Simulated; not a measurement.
# Infrared lines of WS₂

A single layer of WS₂ with a hexagonal cell, 3.1 Å from its lowest to its highest nuclei, a = 3.125 Å in the plane. The modes were computed with LDA by linear response. Each line is drawn with a width of 6 cm⁻¹, chosen for the plot; the lines are those of transverse modes.

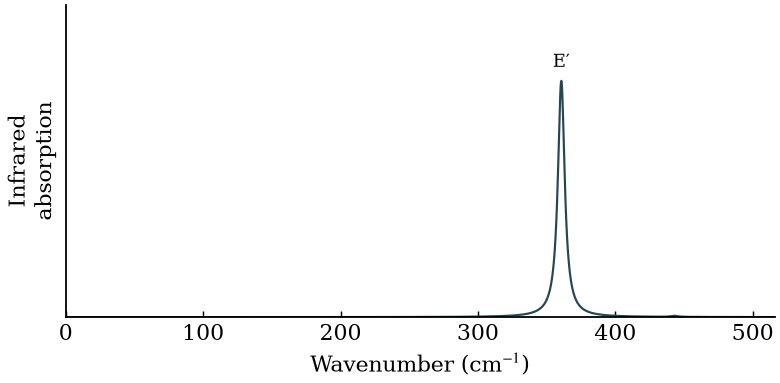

The primitive cell has three atoms, so there are 6 optical modes at the zone centre; they fall on four frequencies. Only the E′ mode at 360.7 cm⁻¹ shows in the infrared spectrum.

```
frequency (cm⁻¹)  modes  symmetry  infrared (strongest = 100)
           299.4      2        E″                           0
           360.7      2        E′                         100
           421.2      1       A1′                           0
           442.8      1       A2″                         0.5
```

Measured cost: 78 s on 2 threads of Intel Xeon 6975P-C (Granite Rapids), shared host (DFPT phonons, LDA, WS2, 3 atoms, k-mesh 9×9×1, cutoff 420 eV).
